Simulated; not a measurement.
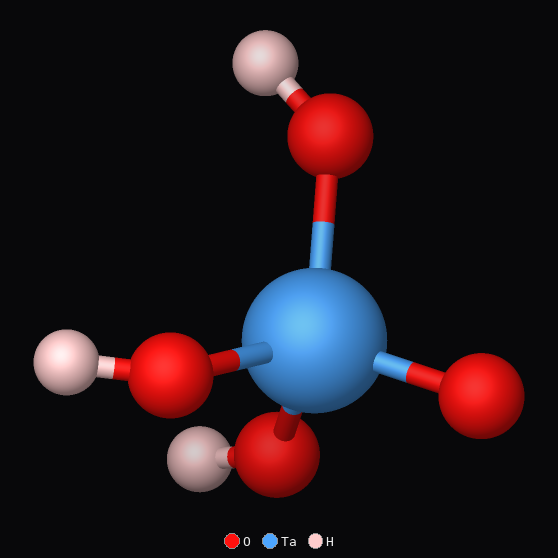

The picture shows the input geometry.

The calculation was set up as follows.

```yaml
crystal:
  periodic: [false, false, false]
  atoms:
    - {symbol: O, position_ang: [-0.357799, -1.472688, 1.658496]}
    - {symbol: Ta, position_ang: [-0.075279, -0.351579, 0.384444]}
    - {symbol: O, position_ang: [1.724578, 0.260910, 0.553630]}
    - {symbol: O, position_ang: [-1.323190, 1.077082, 0.596071]}
    - {symbol: O, position_ang: [-0.346572, -1.279662, -1.261222]}
    - {symbol: H, position_ang: [2.278192, 0.878842, 0.079750]}
    - {symbol: H, position_ang: [-1.521316, 1.881422, 0.119988]}
    - {symbol: H, position_ang: [-0.286512, -1.051427, -2.187060]}
basis:
  gaussian: {orbitals: def2-SVP}
hamiltonian: {xc: {name: revPBE}, dispersion: d3bj}
md: {timestep: 1 fs, n_steps: 50, ensemble: nve, temperature: 700, initial_velocities: maxwell_boltzmann, seed: 55}
```

Command:

```sh
dft run in.yaml --threads 4 --pin off --events-out ev --progress --plain --max-ram 10444MiB
```

What the program printed (its end):

```
mean field -9787.41270547 eV, -359.6807827794 hartree, gradient 1.7e-5 eV, S^2 0.000000; 0 other end points of the search recorded, 0 dependent functions left out
the calculation of the forces begins
reference -9787.41278271 eV, -359.6807856181 hartree; 24, 24 occupied and 79, 79 virtual orbitals, 1050 factors
1050 factors; their error is unknown
mean field -9787.41270547 eV, -359.6807827794 hartree, gradient 1.7e-5 eV, S^2 0.000000; 1 other end points of the search recorded, 0 dependent functions left out
the calculation of the forces begins
reference -9787.41278271 eV, -359.6807856181 hartree; 24, 24 occupied and 79, 79 virtual orbitals, 1050 factors
md step    50: t =    50.00 fs  T =   609.2 K  F+E_penalty+E_count = -9787.72285414 eV  E_kin = 0.472449 eV  conserved = -9787.25040526 eV  (31 SCF iters, 3 dispersion substeps)
Total energy: -9787.72293138 eV, -359.6921833714 hartree
Atom 0 at    -0.465999    -1.508551     1.620376 Å, force     0.911768     1.136851    -0.680331 eV/Å
Atom 1 at    -0.053899    -0.327626     0.353346 Å, force    -1.174628    -1.988290     1.962029 eV/Å
Atom 2 at     1.721819     0.325605     0.611174 Å, force     1.924524    -0.178657     0.783406 eV/Å
Atom 3 at    -1.370206     1.018837     0.654135 Å, force     0.093451     0.244993    -1.153348 eV/Å
Atom 4 at    -0.415258    -1.427868    -1.146803 Å, force    -0.913194    -0.070490    -2.963539 eV/Å
Atom 5 at     2.546167     0.095194     1.140949 Å, force    -1.380173     0.340554    -0.803600 eV/Å
Atom 6 at    -1.462107     1.496775     1.469840 Å, force    -0.402071     0.610197     1.058774 eV/Å
Atom 7 at    -0.854027    -1.363787    -2.061675 Å, force     0.940323    -0.095158     1.796608 eV/Å
Dipole moment:     0.284845     0.530216    -0.345359 e Å
```

The calculation finished and met its thresholds.

Run time: a run of the calculation behind this (8 atoms in its input) took 45 s of wall time on 4 threads of Arm Neoverse V2. The host was shared with other jobs. The program was a development build.
